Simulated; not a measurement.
**Geometry relaxation, with input and output: Al2SiH6S (part 2 of 2)**

Al2SiH6S, SMILES [AlH2][S][AlH][SiH3]; RKS PBE0-D4/def2-SVP. It belongs to a series of runs on one base structure; here: end point A relaxed.

Geometry of the input (Å):
```
Al -0.8068  1.7604  -1.6044
S  0.9541  2.0653  -0.2839
Al 1.1825  -0.1739  -0.1219
Si 0.1184  -1.3481  1.5592
H  -0.6701  1.6885  -3.2162
H  -2.3073  1.6835  -0.9674
H  2.1656  -0.9567  -1.1445
H  0.3877  -2.7760  1.4469
H  -1.3954  -1.1287  1.4246
H  0.4545  -0.8654  2.9105
```

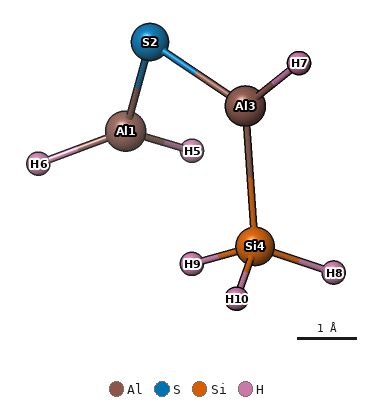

*The geometry at step 21 of the log (ball-and-stick view, seen at a tilt; atoms are numbered from 1 in the order of the input).*

### Trajectory as extended XYZ, continued
```
10
Properties=species:S:1:pos:R:3:forces:R:3 step=10 energy=-31982.53769 accepted=F
Al   -1.0546    1.7082   -1.4709   -0.0769   0.5645  -0.2888
S     1.0537    1.8334   -0.7904   -0.2679  -0.2843  -0.0538
Al    1.5189   -0.2213   -0.1641    0.3054   0.0749   0.0325
Si    0.0150   -1.4014    1.3774   -0.0129   0.0134  -0.0535
H    -1.3151    1.1420   -2.9646    0.0160  -0.0753   0.4818
H    -2.1906    2.5464   -0.6853    0.2683  -0.3499  -0.1029
H     2.9787   -0.7604   -0.5453   -0.1916   0.0584   0.0560
H     0.2554   -2.8776    1.4325   -0.0207  -0.0072  -0.0227
H    -1.4333   -1.1686    1.0597   -0.0124   0.0018  -0.0179
H     0.2551   -0.8518    2.7538   -0.0073   0.0037  -0.0307
10
Properties=species:S:1:pos:R:3:forces:R:3 step=11 energy=-31982.56707
Al   -1.0368    1.8069   -1.5341   -0.0416  -0.0624  -0.0917
S     1.0155    1.8256   -0.7359   -0.0340  -0.0420  -0.0477
Al    1.5110   -0.2309   -0.1479    0.0439   0.0284  -0.0186
Si    0.0273   -1.4099    1.4089   -0.0119   0.0244  -0.0235
H    -1.2438    1.2035   -3.0031   -0.0079   0.0387   0.2174
H    -2.2303    2.4540   -0.7076    0.0903  -0.0102  -0.0373
H     2.9205   -0.7867   -0.6282   -0.0197   0.0322   0.0478
H     0.2606   -2.8871    1.4714   -0.0055  -0.0069  -0.0202
H    -1.4221   -1.1744    1.1004    0.0008   0.0043  -0.0192
H     0.2812   -0.8521    2.7790   -0.0144  -0.0066  -0.0069
10
Properties=species:S:1:pos:R:3:forces:R:3 step=12 energy=-31982.58451
Al   -1.0414    1.7856   -1.5138   -0.0073  -0.0028  -0.0132
S     1.0348    1.8212   -0.7785   -0.0304  -0.0377  -0.0419
Al    1.5285   -0.2198   -0.1446    0.0563   0.0158  -0.0355
Si    0.0159   -1.4006    1.3832    0.0126   0.0004  -0.0097
H    -1.2917    1.1392   -2.9477   -0.0234  -0.0115   0.1182
H    -2.1999    2.4845   -0.6832    0.0674  -0.0140  -0.0211
H     2.9579   -0.7671   -0.5790   -0.0426   0.0380   0.0595
H     0.2484   -2.8792    1.4385   -0.0139   0.0085  -0.0204
H    -1.4316   -1.1620    1.0690   -0.0001   0.0108  -0.0289
H     0.2622   -0.8530    2.7590   -0.0186  -0.0075  -0.0070
10
Properties=species:S:1:pos:R:3:forces:R:3 step=13 energy=-31982.60779
Al   -1.0436    1.7671   -1.4883    0.0241  -0.0013   0.0414
S     1.0655    1.8195   -0.8443   -0.0596  -0.0435  -0.0513
Al    1.5427   -0.2040   -0.1511    0.1390   0.0007   0.0012
Si    0.0049   -1.3897    1.3489    0.0023  -0.0102  -0.0129
H    -1.3627    1.0414   -2.8651   -0.0274  -0.0245   0.0714
H    -2.1555    2.5235   -0.6461    0.0575  -0.0070  -0.0213
H     3.0049   -0.7380   -0.4977   -0.0950   0.0537   0.0450
H     0.2301   -2.8708    1.3937   -0.0159   0.0274  -0.0270
H    -1.4373   -1.1416    1.0183   -0.0100   0.0085  -0.0249
H     0.2342   -0.8585    2.7347   -0.0149  -0.0038  -0.0217
10
Properties=species:S:1:pos:R:3:forces:R:3 step=14 energy=-31982.63701
Al   -1.0497    1.7242   -1.4417    0.0734   0.0169   0.0054
S     1.1017    1.8060   -0.9288   -0.1038  -0.0720  -0.0242
Al    1.5893   -0.1755   -0.1285    0.0854  -0.0113  -0.1071
Si   -0.0162   -1.3693    1.2967    0.0741  -0.0159   0.0368
H    -1.4574    0.9109   -2.7492   -0.0083  -0.0027   0.1301
H    -2.0960    2.5729   -0.5997    0.0667  -0.0439  -0.0304
H     3.0714   -0.6997   -0.4133   -0.1306   0.0738   0.0834
H     0.1986   -2.8532    1.3264   -0.0221   0.0443  -0.0276
H    -1.4520   -1.1086    0.9466    0.0033   0.0295  -0.0453
H     0.1935   -0.8588    2.6944   -0.0382  -0.0186  -0.0211
10
Properties=species:S:1:pos:R:3:forces:R:3 step=15 energy=-31982.66328
Al   -1.0440    1.6961   -1.4003    0.0641  -0.0748  -0.0613
S     1.1356    1.8006   -1.0027   -0.1705  -0.1124  -0.0452
Al    1.6011   -0.1687   -0.1604    0.1883   0.0644   0.0536
Si   -0.0258   -1.3487    1.2545    0.0222  -0.0315  -0.0072
H    -1.5348    0.7826   -2.6213    0.0471   0.0800   0.2108
H    -2.0378    2.6035   -0.5565    0.0624  -0.0352  -0.0408
H     3.1177   -0.6521   -0.3130   -0.1680   0.0507   0.0067
H     0.1704   -2.8357    1.2658   -0.0291   0.0471  -0.0250
H    -1.4497   -1.0655    0.8700   -0.0042   0.0155  -0.0244
H     0.1505   -0.8632    2.6668   -0.0123  -0.0037  -0.0672
10
Properties=species:S:1:pos:R:3:forces:R:3 step=16 energy=-31982.69017
Al   -1.0396    1.6589   -1.3502    0.0776  -0.0837  -0.0313
S     1.1487    1.8061   -1.0321   -0.1264  -0.1048  -0.0116
Al    1.6257   -0.1471   -0.1606    0.1518   0.0500   0.0318
Si   -0.0369   -1.3277    1.2140    0.0355  -0.0031  -0.0305
H    -1.5537    0.6473   -2.4752    0.0185   0.0728   0.1651
H    -2.0045    2.6270   -0.5439    0.0383  -0.0292  -0.0425
H     3.1429   -0.6287   -0.2874   -0.1400   0.0502   0.0062
H     0.1307   -2.8175    1.2095   -0.0314   0.0419  -0.0241
H    -1.4449   -1.0094    0.7945   -0.0034   0.0105  -0.0088
H     0.1147   -0.8601    2.6343   -0.0204  -0.0046  -0.0543
10
Properties=species:S:1:pos:R:3:forces:R:3 step=17 energy=-31982.71676
Al   -1.0285    1.5930   -1.2801   -0.0235   0.0581  -0.0716
S     1.1620    1.8014   -1.0495   -0.0739  -0.0915  -0.0004
Al    1.6672   -0.1306   -0.1566    0.0143   0.0665   0.0055
Si   -0.0456   -1.2982    1.1643    0.0272  -0.0346  -0.0001
H    -1.5957    0.5297   -2.3215    0.0535  -0.0096   0.1298
H    -1.9719    2.6423   -0.5524    0.0473  -0.0546   0.0067
H     3.1798   -0.5981   -0.2620   -0.0249   0.0026   0.0147
H     0.0824   -2.7910    1.1440   -0.0276   0.0279  -0.0220
H    -1.4414   -0.9468    0.7233    0.0184   0.0351  -0.0295
H     0.0750   -0.8527    2.5934   -0.0108   0.0000  -0.0331
10
Properties=species:S:1:pos:R:3:forces:R:3 step=18 energy=-31982.72066
Al   -1.0262    1.6111   -1.2922   -0.0863  -0.3372   0.1971
S     1.1633    1.7946   -1.0718    0.0266   0.0807  -0.0754
Al    1.6944   -0.1121   -0.1485   -0.1436  -0.0443   0.0033
Si   -0.0450   -1.2845    1.1304   -0.0495   0.0338  -0.0265
H    -1.5996    0.4061   -2.1745    0.0617   0.1915   0.0470
H    -1.9644    2.6351   -0.5220    0.0566   0.0300  -0.1272
H     3.1976   -0.5885   -0.2360    0.0873   0.0257  -0.0009
H     0.0325   -2.7804    1.0957   -0.0032   0.0329  -0.0191
H    -1.4193   -0.8809    0.6576    0.0567   0.0035   0.0043
H     0.0498   -0.8516    2.5642   -0.0062  -0.0166  -0.0025
10
Properties=species:S:1:pos:R:3:forces:R:3 step=19 energy=-31982.75085
Al   -1.0226    1.5239   -1.2202   -0.0092   0.0354  -0.0324
S     1.1728    1.7695   -1.1663   -0.0487  -0.0632   0.0326
Al    1.6906   -0.0895   -0.1433    0.1405   0.0864  -0.0255
Si   -0.0537   -1.2661    1.1094   -0.0185  -0.0228   0.0004
H    -1.6385    0.2973   -2.0112    0.0049  -0.0261   0.0128
H    -1.9105    2.6842   -0.6081   -0.0006  -0.0242   0.0177
H     3.2243   -0.4893   -0.1449   -0.0046  -0.0298   0.0082
H    -0.0442   -2.7538    0.9400   -0.0116   0.0192  -0.0074
H    -1.4042   -0.7673    0.6742   -0.0507   0.0311   0.0206
H     0.0694   -0.9601    2.5732   -0.0015  -0.0060  -0.0268
10
Properties=species:S:1:pos:R:3:forces:R:3 step=20 energy=-31982.76470
Al   -1.0211    1.4599   -1.2049   -0.0088  -0.0099  -0.0116
S     1.1716    1.7622   -1.1918   -0.0037  -0.0803   0.0368
Al    1.7256   -0.0636   -0.1266    0.0386   0.0959  -0.0659
Si   -0.0659   -1.2172    1.0882   -0.0127  -0.0992   0.0719
H    -1.6270    0.2039   -1.9606    0.0292   0.0023   0.0011
H    -1.9226    2.6176   -0.6082   -0.0020  -0.0235   0.0204
H     3.2569   -0.4785   -0.0998   -0.0341   0.0016   0.0114
H    -0.1378   -2.6923    0.7997   -0.0450   0.1454   0.0285
H    -1.4050   -0.6095    0.7343    0.0684  -0.0066   0.0249
H     0.1085   -1.0336    2.5725   -0.0298  -0.0257  -0.1174
10
Properties=species:S:1:pos:R:3:forces:R:3 step=21 energy=-31982.77780
Al   -1.0154    1.3839   -1.1818   -0.0481  -0.0872   0.0466
S     1.1694    1.7668   -1.2143    0.0197  -0.0974   0.0452
Al    1.7589   -0.0301   -0.1248   -0.0235   0.0247  -0.0568
Si   -0.0612   -1.1735    1.0689   -0.1998  -0.1836   0.0871
H    -1.5904    0.1073   -1.9345    0.0534   0.0496  -0.0079
H    -1.9438    2.5110   -0.5669    0.0041  -0.0266   0.0076
H     3.2816   -0.4621   -0.0715    0.0090   0.0266  -0.0004
H    -0.2824   -2.6288    0.6914    0.0255   0.3989   0.0705
H    -1.3589   -0.4230    0.7677    0.2084  -0.1012   0.0570
H     0.1255   -1.1026    2.5687   -0.0487  -0.0039  -0.2490
10
Properties=species:S:1:pos:R:3:forces:R:3 step=22 energy=-31982.80534
Al   -1.0124    1.2829   -1.1203   -0.0548  -0.1449   0.1240
S     1.1619    1.7470   -1.2135    0.0619  -0.0415   0.0006
Al    1.8115   -0.0254   -0.1315   -0.1416   0.0671  -0.0399
Si   -0.0697   -1.1041    1.0343   -0.2124  -0.3473   0.0503
H    -1.5466    0.0041   -1.9018    0.0416   0.0737  -0.0232
H    -1.9628    2.3815   -0.4830    0.0150  -0.0442  -0.0143
H     3.3331   -0.4502   -0.0634    0.0169   0.0012   0.0056
H    -0.4077   -2.5240    0.5822    0.0653   0.5185   0.1423
H    -1.3211   -0.2482    0.7610    0.2819  -0.1056   0.0262
H     0.0970   -1.1148    2.5390   -0.0738   0.0231  -0.2714
10
Properties=species:S:1:pos:R:3:forces:R:3 step=23 energy=-31982.85608
Al   -1.0002    1.1782   -1.0372   -0.1079  -0.1180   0.0933
S     1.1537    1.7453   -1.2260    0.0413  -0.0765   0.0532
Al    1.8328   -0.0050   -0.1431    0.0139   0.0120  -0.0521
Si   -0.0611   -1.0728    1.0079   -0.1829  -0.2274  -0.0784
H    -1.5010   -0.0694   -1.8901    0.0336   0.0600  -0.0124
H    -1.9723    2.2469   -0.3822    0.0097  -0.0289  -0.0142
H     3.3504   -0.4396   -0.0671    0.0263   0.0014   0.0085
H    -0.5312   -2.4358    0.5242    0.1025   0.4356   0.1090
H    -1.2174   -0.0943    0.7054    0.1123  -0.1111   0.0602
H     0.0295   -1.1046    2.5111   -0.0488   0.0530  -0.1672
10
Properties=species:S:1:pos:R:3:forces:R:3 step=24 energy=-31982.85547 accepted=F
Al   -1.0148    1.0414   -0.9112   -0.0165   0.1192  -0.3200
S     1.1235    1.7041   -1.1887    0.1244   0.0008   0.0250
Al    1.9148   -0.0224   -0.1667   -0.1580   0.1490  -0.0463
Si   -0.0461   -1.0003    0.9493   -0.0840  -0.4394   0.0254
H    -1.4674   -0.1249   -1.9032    0.0009   0.0310   0.1021
H    -2.0022    2.1053   -0.2788   -0.0342   0.0278   0.0006
H     3.4303   -0.4579   -0.0671   -0.0099  -0.0249   0.0012
H    -0.6351   -2.2951    0.4450    0.0960   0.2307   0.0849
H    -1.1726    0.0296    0.6769    0.0997  -0.1416   0.1500
H    -0.0473   -1.0310    2.4473   -0.0184   0.0474  -0.0230
10
Properties=species:S:1:pos:R:3:forces:R:3 step=25 energy=-31982.88224
Al   -1.0106    1.1144   -0.9758   -0.0116   0.0251   0.0484
S     1.1412    1.7310   -1.1950    0.0021  -0.0045   0.0028
Al    1.8685   -0.0164   -0.1624    0.0232   0.0074   0.0152
Si   -0.0436   -1.0554    0.9785   -0.0692  -0.0527   0.0143
H    -1.4873   -0.0895   -1.8904    0.0000  -0.0438  -0.0307
H    -1.9947    2.1887   -0.3502    0.0059  -0.0214   0.0136
H     3.3858   -0.4517   -0.0696    0.0002  -0.0060  -0.0096
H    -0.5814   -2.3658    0.4888    0.0248   0.0805   0.0334
H    -1.1767   -0.0517    0.7019   -0.0022   0.0315  -0.0531
H    -0.0180   -1.0545    2.4771    0.0267  -0.0163  -0.0342
10
Properties=species:S:1:pos:R:3:forces:R:3 step=26 energy=-31982.88195 accepted=F
Al   -1.0123    1.0913   -0.9573    0.0239  -0.0210  -0.0597
S     1.1388    1.7324   -1.1766   -0.0203   0.0409  -0.0210
Al    1.8796   -0.0135   -0.1581   -0.0084  -0.0367  -0.0112
Si   -0.0516   -1.0393    0.9641    0.0679   0.0064  -0.0045
H    -1.4692   -0.1175   -1.8910    0.0175   0.0592   0.0233
H    -2.0041    2.1454   -0.3120   -0.0110   0.0067  -0.0224
H     3.3926   -0.4658   -0.0753   -0.0008   0.0046   0.0007
H    -0.6131   -2.3339    0.4817   -0.0201  -0.0275  -0.0068
H    -1.1630   -0.0135    0.6676   -0.0113  -0.0437   0.0897
H    -0.0144   -1.0366    2.4599   -0.0375   0.0111   0.0119
10
Properties=species:S:1:pos:R:3:forces:R:3 step=27 energy=-31982.88442
Al   -1.0090    1.1025   -0.9663   -0.0011   0.0069  -0.0098
S     1.1405    1.7353   -1.1868    0.0015  -0.0105   0.0139
Al    1.8722   -0.0148   -0.1613    0.0032   0.0111  -0.0112
Si   -0.0483   -1.0473    0.9740   -0.0036  -0.0095   0.0051
H    -1.4719   -0.1003   -1.8966    0.0065  -0.0035   0.0060
H    -2.0003    2.1655   -0.3348   -0.0043  -0.0071   0.0039
H     3.3876   -0.4586   -0.0775   -0.0017  -0.0044  -0.0014
H    -0.5987   -2.3487    0.4894   -0.0005   0.0063  -0.0013
H    -1.1735   -0.0343    0.6922   -0.0011   0.0060  -0.0022
H    -0.0154   -1.0503    2.4707    0.0012   0.0047  -0.0030
10
Properties=species:S:1:pos:R:3:forces:R:3 step=28 energy=-31982.88462
Al   -1.0085    1.1011   -0.9660    0.0037  -0.0067   0.0115
S     1.1406    1.7396   -1.1767   -0.0031   0.0181  -0.0091
Al    1.8738   -0.0156   -0.1642   -0.0023  -0.0117   0.0091
Si   -0.0487   -1.0445    0.9716   -0.0018   0.0048  -0.0037
H    -1.4622   -0.1076   -1.8933    0.0052   0.0037  -0.0036
H    -2.0073    2.1547   -0.3307   -0.0026   0.0025  -0.0097
H     3.3876   -0.4653   -0.0829    0.0002  -0.0008  -0.0053
H    -0.6054   -2.3425    0.4871   -0.0032  -0.0054   0.0005
H    -1.1703   -0.0266    0.6901    0.0023  -0.0042   0.0071
H    -0.0164   -1.0445    2.4680    0.0015  -0.0002   0.0032
10
Properties=species:S:1:pos:R:3:forces:R:3 step=29 energy=-31982.88514
Al   -1.0003    1.1013   -0.9591   -0.0127  -0.0143  -0.0160
S     1.1431    1.7609   -1.1496   -0.0027   0.0086  -0.0018
Al    1.8683   -0.0171   -0.1696   -0.0019   0.0049  -0.0017
Si   -0.0544   -1.0426    0.9693    0.0158  -0.0211   0.0113
H    -1.4319   -0.1199   -1.8825    0.0142   0.0069  -0.0001
H    -2.0218    2.1489   -0.3527   -0.0052   0.0090   0.0043
H     3.3792   -0.4771   -0.1078    0.0065  -0.0097   0.0006
H    -0.6168   -2.3405    0.4911   -0.0027  -0.0011  -0.0001
H    -1.1749   -0.0232    0.6979   -0.0103   0.0150   0.0082
H    -0.0072   -1.0418    2.4659   -0.0010   0.0016  -0.0047
10
Properties=species:S:1:pos:R:3:forces:R:3 step=30 energy=-31982.88572
Al   -0.9922    1.0996   -0.9511   -0.0208  -0.0056  -0.0248
S     1.1417    1.7987   -1.0979    0.0092  -0.0245   0.0154
Al    1.8605   -0.0181   -0.1790   -0.0071   0.0274  -0.0202
Si   -0.0614   -1.0389    0.9670    0.0363  -0.0346   0.0213
H    -1.3711   -0.1416   -1.8751    0.0115   0.0182   0.0209
H    -2.0531    2.1338   -0.3870    0.0076  -0.0082  -0.0008
H     3.3642   -0.5063   -0.1518   -0.0006  -0.0023   0.0019
H    -0.6406   -2.3326    0.4976   -0.0016   0.0038   0.0015
H    -1.1754   -0.0082    0.7168   -0.0280   0.0265  -0.0026
H     0.0106   -1.0375    2.4634   -0.0065  -0.0007  -0.0126
10
Properties=species:S:1:pos:R:3:forces:R:3 step=31 energy=-31982.88589
Al   -0.9906    1.1005   -0.9502   -0.0112  -0.0063  -0.0088
S     1.1421    1.8061   -1.0881    0.0017  -0.0182   0.0113
Al    1.8586   -0.0177   -0.1823   -0.0001   0.0173  -0.0119
Si   -0.0620   -1.0387    0.9666    0.0169  -0.0172   0.0122
H    -1.3559   -0.1478   -1.8689    0.0042   0.0137   0.0093
H    -2.0598    2.1302   -0.3935    0.0089  -0.0069  -0.0055
H     3.3610   -0.5113   -0.1617   -0.0037  -0.0001   0.0008
H    -0.6464   -2.3305    0.4985    0.0005   0.0035  -0.0004
H    -1.1749   -0.0040    0.7197   -0.0155   0.0151   0.0006
H     0.0112   -1.0378    2.4628   -0.0017  -0.0008  -0.0076
10
Properties=species:S:1:pos:R:3:forces:R:3 step=32 energy=-31982.88597
Al   -0.9910    1.0985   -0.9498    0.0016   0.0042   0.0070
S     1.1406    1.8098   -1.0788   -0.0002  -0.0029  -0.0017
Al    1.8589   -0.0175   -0.1842   -0.0007   0.0026   0.0012
Si   -0.0612   -1.0377    0.9673   -0.0004  -0.0010  -0.0019
H    -1.3482   -0.1514   -1.8673   -0.0002  -0.0002   0.0009
H    -2.0640    2.1272   -0.4002    0.0024  -0.0025  -0.0044
H     3.3600   -0.5154   -0.1684   -0.0038   0.0017  -0.0007
H    -0.6503   -2.3265    0.4972   -0.0005  -0.0006   0.0000
H    -1.1736    0.0016    0.7244    0.0010  -0.0005  -0.0016
H     0.0120   -1.0397    2.4629    0.0008  -0.0009   0.0013
```

### Summary

| quantity | value |
| --- | --- |
| outcome | converged |
| total energy | −31982.8860 eV |
| mean-field energy | −31982.6388 eV |
| largest force (length of the vector) at the end | 0.008 eV/Å |
| wall time | 56 s (CPU time 1.8 min) |
| peak memory | 0.24 GiB |

Hardware: 2 threads of Intel Xeon Platinum 8488C (Sapphire Rapids). The host was shared with other jobs. The program was a development build.
